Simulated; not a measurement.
# Run report: CuH₂ (charge −1), single-point calculation

System: CuH₂, charge −1.
Method: revPBE/STO-3G, RKS.

A bond length was changed on purpose from its optimised value. The run did not end well.

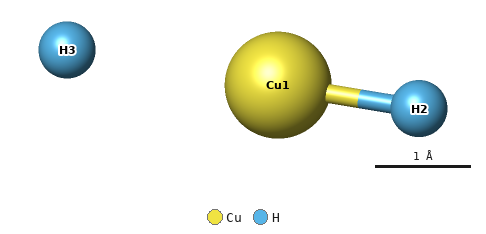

The structure as given in the input (ball-and-stick view, seen at a tilt; atoms are numbered from 1 in the order of the input). Sticks mark near contacts.

Input:
```yaml
crystal:
  periodic: [false, false, false]
  atoms:
    - symbol: Cu
      position_ang: [-0.008465, -0.010660, 0.776363]
    - symbol: H
      position_ang: [-0.026195, -0.032430, 2.329013]
    - symbol: H
      position_ang: [0.017410, 0.021590, -1.552670]
basis:
  gaussian: {orbitals: STO-3G}
total_charge: -1
hamiltonian: {xc: {name: revPBE}}
accuracy: high
```

Hardware: 1 thread of Arm Neoverse V1, 24 GiB of memory available, shared host.

Launch command:
```bash
dft run run.yaml --threads 1 --pin off --max-ram 2610MiB --events-out events.jsonl --progress --plain --runs-dir runs
```

Log:
```
Functional definition: revPBE
  name "revPBE"
  parameter kappa = 1.245
  parameter beta = 0.06672455060314922
  exchange = pbe_x(kappa = kappa, mu = beta*pi^2/3)
  correlation = pbe_c(beta = beta)
229 factors; integrals over basis functions are off by at most 4.9e-9 eV
mean field evaluation 1: about -43821.1994 eV, gradient 5.3e1 eV
mean field evaluation 2: about -44051.4969 eV, gradient 5.5e1 eV
mean field evaluation 4: about -44078.9688 eV, gradient 6.1e1 eV
mean field evaluation 8: about -44078.9521 eV, gradient 6.1e1 eV
mean field evaluation 16: about -44147.1733 eV, gradient 4.4e0 eV
mean field evaluation 32: about -44148.3455 eV, gradient 2.1e0 eV
mean field evaluation 64: about -44148.1643 eV, gradient 1.3e-5 eV
mean field evaluation 96: about -44148.1643 eV, gradient 1.7e-5 eV
mean field evaluation 128: about -44148.1643 eV, gradient 2.6e-8 eV
mean field evaluation 160: about -44148.1643 eV, gradient 1.8e-8 eV
mean field evaluation 192: about -44148.1104 eV, gradient 1.0e-2 eV
mean field evaluation 224: about -44145.3471 eV, gradient 2.1e1 eV
mean field evaluation 256: about -44146.2716 eV, gradient 5.3e-1 eV
mean field evaluation 288: about -44148.2945 eV, gradient 1.9e0 eV
mean field evaluation 320: about -44146.3872 eV, gradient 2.0e1 eV
mean field evaluation 352: about -44146.6186 eV, gradient 2.4e1 eV
```

Outcome:

| quantity | value |
| --- | --- |
| outcome | stopped at the time limit |
| wall time | 70 s |
| peak memory | 0.091 GiB |

The run was cut off by its time limit, so the output is incomplete.
